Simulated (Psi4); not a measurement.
## Energy and gradient calculation, with input and output: CuH2ClO

The run: energy and gradient calculation of CuH2ClO, SMILES [OH2+][Cu-][Cl]. Method and program: B3LYP/aug-cc-pVDZ, RKS (Psi4 1.11).

The geometry comes from this level: PBE0-D4/def2-TZVP.

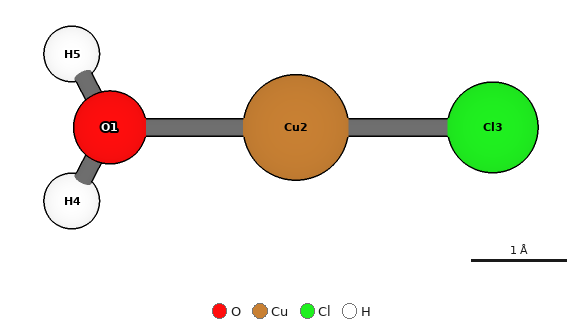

The input geometry (ball-and-stick view, seen on its broad side; atoms are numbered from 1 in the order of the input). Sticks mark near contacts.

Input file (calc.inp):
```
memory 1.6 GB

molecule {
  O     -0.651300     0.716900    -0.357000
  Cu     0.713600    -0.423800     0.458100
  Cl     2.150600    -1.649200     1.309900
  H     -1.560200     0.489100    -0.137400
  H     -0.602700     0.793300    -1.315100
  symmetry c1
}

set {
  basis aug-cc-pVDZ
  scf_type df
}

e_tot, wfn = gradient("b3lyp", return_wfn=True)
```

Launched with:
```bash
psi4 -n 1 calc.inp calc.out
```

Log:
```
Psi4 1.11 release

gradient() will perform analytic gradient computation.

   => Loading Basis Set <=

    Name: AUG-CC-PVDZ
    Role: ORBITAL
    Keyword: BASIS

         ---------------------------------------------------------
                                   SCF
                              RKS Reference
                        1 Threads,   1525 MiB Core
         ---------------------------------------------------------

  ==> Geometry <==

    Molecular point group: c1
    Full point group: C1

    Geometry (in Angstrom), charge = 0, multiplicity = 1:

       Center              X                  Y                   Z               Mass
    ------------   -----------------  -----------------  -----------------  -----------------
         O           -1.578866011817     1.334462026488    -0.939005622385    15.994914619570
         CU          -0.213966011817     0.193762026488    -0.123905622385    62.929597720000
         CL           1.223033988183    -1.031637973512     0.727894377615    34.968852682000
         H           -2.487766011817     1.106662026488    -0.719405622385     1.007825032230
         H           -1.530266011817     1.410862026488    -1.897105622385     1.007825032230

  Running in c1 symmetry.

  Rotational constants: A =     11.08023  B =      0.07971  C =      0.07937 [cm^-1]
  Rotational constants: A = 332176.93331  B =   2389.51072  C =   2379.45668 [MHz]
  Nuclear repulsion =  231.825758358598478

  Charge       = 0
  Multiplicity = 1
  Electrons    = 56
  Nalpha       = 28
  Nbeta        = 28

  ==> Algorithm <==

  SCF Algorithm Type is DF.
  DIIS enabled.
  MOM disabled.
  Fractional occupation disabled.
  Guess Type is SAD.
  Energy threshold   = 1.00e-08
  Density threshold  = 1.00e-08
  Integral threshold = 1.00e-12

  ==> Primary Basis <==

  Basis Set: AUG-CC-PVDZ
    Blend: AUG-CC-PVDZ
    Number of shells: 49
    Number of basis functions: 127
    Number of Cartesian functions: 141
    Spherical Harmonics?: true
    Max angular momentum: 3

  ==> DFT Potential <==

   => LibXC <=

    Version 7.1.2

   => Composite Functional: B3LYP <=

    B3LYP Hyb-GGA Exchange-Correlation Functional

    Deriv               =              1
    GGA                 =           TRUE
    Meta                =          FALSE

    Exchange Hybrid     =           TRUE
    MP2 Hybrid          =          FALSE

   => Exchange Functionals <=

    0.0800   Slater exchange
    0.7200         Becke 88

   => Exact (HF) Exchange <=

    0.2000               HF

   => Correlation Functionals <=

    0.1900   Vosko, Wilk & Nusair (VWN5_RPA)
    0.8100   Lee, Yang & Parr

   => LibXC Density Thresholds  <==

    XC_HYB_GGA_XC_B3LYP:  1.00E-15

   => Molecular Quadrature <=

    Radial Scheme          =       TREUTLER
    Pruning Scheme         =           NONE
    Nuclear Scheme         =       TREUTLER

    Blocking Scheme        =         OCTREE
    BS radius alpha        =              1
    Pruning alpha          =              1
    Radial Points          =             75
    Spherical Points       =            302
    Total Points           =         110337
    Total Blocks           =            891
    Max Points             =            256
    Max Functions          =            127
    Weights Tolerance      =       1.00E-15

   => Loading Basis Set <=

    Name: (AUG-CC-PVDZ AUX)
    Role: JKFIT
    Keyword: DF_BASIS_SCF

  ==> Integral Setup <==

  DFHelper Memory: AOs need 0.072 GiB; user supplied 0.761 GiB.
  SCF_SUBTYPE=INCORE selected. In-core MEM_DF algorithm will be used.
  Using in-core AOs.

  ==> MemDFJK: Density-Fitted J/K Matrices <==

    J tasked:                   Yes
    K tasked:                   Yes
    wK tasked:                   No
    Memory [MiB]:               779
    Algorithm:                 Core
    Schwarz Cutoff:           1E-12
    Mask sparsity (%):       0.0496
    Fitting Condition:        1E-10

   => Auxiliary Basis Set <=

  Basis Set: (AUG-CC-PVDZ AUX)
    Blend: AUG-CC-PVDZ-JKFIT + DEF2-UNIVERSAL-JKFIT
    Number of shells: 150
    Number of basis functions: 542
    Number of Cartesian functions: 698
    Spherical Harmonics?: true
    Max angular momentum: 6

  Cached 100.0% of DFT collocation blocks in 0.357 [GiB].

  Minimum eigenvalue in the overlap matrix is 5.6107368488E-04.
  Reciprocal condition number of the overlap matrix is 7.1054247455E-05.
    Using symmetric orthogonalization.

  ==> Pre-Iterations <==

  SCF Guess: Superposition of Atomic Densities via on-the-fly atomic UHF (no occupation information).

   -------------------------
    Irrep   Nso     Nmo
   -------------------------
     A        127     127
   -------------------------
    Total     127     127
   -------------------------

  ==> Iterations <==

                           Total Energy        Delta E     RMS |[F,P]|

   @DF-RKS iter SAD: -2174.92205589906280   -2.17492e+03   0.00000e+00
   @DF-RKS iter   1: -2173.73568156422971    1.18637e+00   3.41260e-02 ADIIS/DIIS
   @DF-RKS iter   2: -2128.61314054624881    4.51225e+01   7.26040e-02 ADIIS/DIIS
   @DF-RKS iter   3: -2176.89590524311916   -4.82828e+01   1.30865e-02 ADIIS/DIIS
   @DF-RKS iter   4: -2176.57185791741040    3.24047e-01   1.25278e-02 ADIIS/DIIS
   @DF-RKS iter   5: -2177.34187066793538   -7.70013e-01   1.12561e-03 ADIIS/DIIS
   @DF-RKS iter   6: -2177.34895287861582   -7.08221e-03   1.22404e-03 ADIIS/DIIS
   @DF-RKS iter   7: -2177.35513369587670   -6.18082e-03   2.39279e-04 ADIIS/DIIS
   @DF-RKS iter   8: -2177.35536857097713   -2.34875e-04   1.40687e-04 ADIIS/DIIS
   @DF-RKS iter   9: -2177.35544651631881   -7.79453e-05   2.25952e-05 DIIS
   @DF-RKS iter  10: -2177.35544832276537   -1.80645e-06   8.33250e-06 DIIS
   @DF-RKS iter  11: -2177.35544860778782   -2.85022e-07   3.99948e-06 DIIS
   @DF-RKS iter  12: -2177.35544866357850   -5.57907e-08   1.09503e-06 DIIS
   @DF-RKS iter  13: -2177.35544866738792   -3.80942e-09   4.52928e-08 DIIS
   @DF-RKS iter  14: -2177.35544866740520   -1.72804e-11   2.21769e-08 DIIS
   @DF-RKS iter  15: -2177.35544866741293   -7.73070e-12   3.17286e-09 DIIS
  Energy and wave function converged.

  ==> Post-Iterations <==

   Electrons on quadrature grid:
      Ntotal   =   55.9999995300 ; deviation = -4.700e-07

    Orbital Energies [Eh]
    ---------------------

    Doubly Occupied:

       1A   -323.002042     2A   -101.471943     3A    -38.802648
       4A    -34.007143     5A    -34.006436     6A    -34.005519
       7A    -19.265757     8A     -9.388865     9A     -7.147667
      10A     -7.143703    11A     -7.143633    12A     -4.294569
      13A     -2.793158    14A     -2.785795    15A     -2.784245
      16A     -1.128491    17A     -0.740308    18A     -0.644427
      19A     -0.532907    20A     -0.441492    21A     -0.328898
      22A     -0.307120    23A     -0.304461    24A     -0.279193
      25A     -0.279177    26A     -0.249975    27A     -0.243813
      28A     -0.241601

    Virtual:

      29A     -0.076230    30A     -0.014805    31A     -0.002971
      32A      0.001467    33A      0.021696    34A      0.023410
      35A      0.037748    36A      0.045468    37A      0.050499
      38A      0.071303    39A      0.096383    40A      0.105776
      41A      0.114975    42A      0.121565    43A      0.125227
      44A      0.136423    45A      0.139188    46A      0.139262
      47A      0.147438    48A      0.194318    49A      0.195489
      50A      0.225343    51A      0.234686    52A      0.243254
      53A      0.248270    54A      0.267735    55A      0.302105
      56A      0.348286    57A      0.358538    58A      0.385973
      59A      0.397460    60A      0.403835    61A      0.408499
      62A      0.417455    63A      0.468185    64A      0.469415
      65A      0.487027    66A      0.498927    67A      0.503525
      68A      0.572652    69A      0.582866    70A      0.602376
      71A      0.613320    72A      0.657521    73A      0.761680
      74A      0.763377    75A      0.859930    76A      0.882431
      77A      0.913658    78A      0.957855    79A      0.987162
      80A      1.021661    81A      1.050678    82A      1.108559
      83A      1.166149    84A      1.216847    85A      1.224491
      86A      1.228680    87A      1.271337    88A      1.300854
      89A      1.304887    90A      1.440865    91A      1.448789
      92A      1.456846    93A      1.470000    94A      1.472192
      95A      1.506559    96A      1.513437    97A      1.568773
      98A      1.665097    99A      1.755680   100A      1.757651
     101A      1.928011   102A      2.008434   103A      2.061742
     104A      2.109561   105A      2.191709   106A      2.232667
     107A      2.278891   108A      2.427343   109A      2.686804
     110A      2.926114   111A      2.928887   112A      3.037747
     113A      3.052851   114A      3.099414   115A      3.264552
     116A      3.267490   117A      3.298167   118A      3.414181
     119A      3.600107   120A      3.832509   121A      5.779172
     122A      5.779260   123A      5.828669   124A      5.833197
     125A      6.026258   126A      6.068784   127A      6.342978

    Final Occupation by Irrep:
              A
    DOCC [    28 ]
    NA   [    28 ]
    NB   [    28 ]

  @DF-RKS Final Energy: -2177.35544866741293

   => Energetics <=

    Nuclear Repulsion Energy =            231.8257583585984776
    One-Electron Energy =               -3491.1195846620330485
    Two-Electron Energy =                1166.4141716069339054
    DFT Exchange-Correlation Energy =     -84.4757939709121217
    Empirical Dispersion Energy =           0.0000000000000000
    VV10 Nonlocal Energy =                  0.0000000000000000
    Total Energy =                      -2177.3554486674129294

Computation Completed

Properties will be evaluated at   0.000000,   0.000000,   0.000000 [a0]

Properties computed using the SCF density matrix

 Multipole Moments:

 ------------------------------------------------------------------------------------
     Multipole            Electronic (a.u.)      Nuclear  (a.u.)        Total (a.u.)
 ------------------------------------------------------------------------------------

 L = 1.  Multiply by 2.5417464519 to convert [e a0] to [Debye]
 Dipole X            :          1.4863454           -3.8973649           -2.4110194
 Dipole Y            :         -0.9162205            2.4084058            1.4921854
 Dipole Z            :          0.9718383           -2.5466230           -1.5747847
 Magnitude           :                                                    3.2433900

 ------------------------------------------------------------------------------------

	total time  =         16 seconds =       0.27 minutes

         ------------------------------------------------------------
                                   SCF GRAD
         ------------------------------------------------------------

  ==> Geometry <==

    Molecular point group: c1
    Full point group: C1

    Geometry (in Angstrom), charge = 0, multiplicity = 1:

       Center              X                  Y                   Z               Mass
    ------------   -----------------  -----------------  -----------------  -----------------
         O           -1.578866011817     1.334462026488    -0.939005622385    15.994914619570
         CU          -0.213966011817     0.193762026488    -0.123905622385    62.929597720000
         CL           1.223033988183    -1.031637973512     0.727894377615    34.968852682000
         H           -2.487766011817     1.106662026488    -0.719405622385     1.007825032230
         H           -1.530266011817     1.410862026488    -1.897105622385     1.007825032230

  Nuclear repulsion =  231.825758358598478

  ==> Basis Set <==

  Basis Set: AUG-CC-PVDZ
    Blend: AUG-CC-PVDZ
    Number of shells: 49
    Number of basis functions: 127
    Number of Cartesian functions: 141
    Spherical Harmonics?: true
    Max angular momentum: 3

  ==> DFJKGrad: Density-Fitted SCF Gradients <==

    Gradient:                    1
    J tasked:                  Yes
    K tasked:                  Yes
    wK tasked:                  No
    Integrals threads:           1
    Memory [MiB]:             1144
    Schwarz Cutoff:          1E-12
    Fitting Condition:       1E-10

   => Auxiliary Basis Set <=

  Basis Set: (AUG-CC-PVDZ AUX)
    Blend: AUG-CC-PVDZ-JKFIT + DEF2-UNIVERSAL-JKFIT
    Number of shells: 150
    Number of basis functions: 542
    Number of Cartesian functions: 698
    Spherical Harmonics?: true
    Max angular momentum: 6

  ==> DFT Potential <==

   => LibXC <=

    Version 7.1.2

   => Composite Functional: B3LYP <=

    B3LYP Hyb-GGA Exchange-Correlation Functional

    Deriv               =              1
    GGA                 =           TRUE
    Meta                =          FALSE

    Exchange Hybrid     =           TRUE
    MP2 Hybrid          =          FALSE

   => Exchange Functionals <=

    0.0800   Slater exchange
    0.7200         Becke 88

   => Exact (HF) Exchange <=

    0.2000               HF

   => Correlation Functionals <=

    0.1900   Vosko, Wilk & Nusair (VWN5_RPA)
    0.8100   Lee, Yang & Parr

   => LibXC Density Thresholds  <==

    XC_HYB_GGA_XC_B3LYP:  1.00E-15

   => Molecular Quadrature <=

    Radial Scheme          =       TREUTLER
    Pruning Scheme         =           NONE
    Nuclear Scheme         =       TREUTLER

    Blocking Scheme        =         OCTREE
    BS radius alpha        =              1
    Pruning alpha          =              1
    Radial Points          =             75
    Spherical Points       =            302
    Total Points           =         110337
    Total Blocks           =            891
    Max Points             =            256
    Max Functions          =            127
    Weights Tolerance      =       1.00E-15

  -Total Gradient:
     Atom            X                  Y                   Z
    ------   -----------------  -----------------  -----------------
       1       -0.003398268690    -0.001493876499    -0.003184409270
       2        0.004172055989    -0.003385246729     0.002518839568
       3       -0.005332965853     0.004426494294    -0.003192845853
       4        0.004302628789     0.000877102937    -0.000572711788
       5        0.000255864759    -0.000409858671     0.004434361508

	total time  =          8 seconds =       0.13 minutes

    Psi4 run time: 0:00:24.81
```

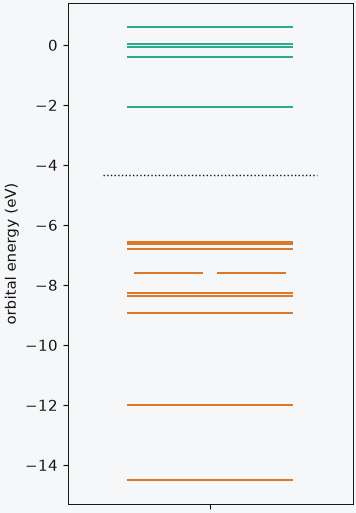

Orbital energies near the frontier; the dotted line parts filled from empty levels, and levels within 0.02 eV of each other stand side by side. Highest filled −6.57 eV, lowest empty −2.07 eV, 4.50 eV apart.

Key numbers:

| quantity | value |
| --- | --- |
| outcome | converged |
| total energy | −2177.355449 hartree |
| basis functions | 127 |
| largest force | 0.392 eV/Å |
| HOMO | −6.57 eV |
| LUMO | −2.07 eV |
| dipole moment | 8.24 D |
| hardware | 1 thread of Intel Xeon (Sapphire Rapids), 64 GiB of memory available, shared host |
| wall time | 26 s |
| peak memory | 1.1 GiB |
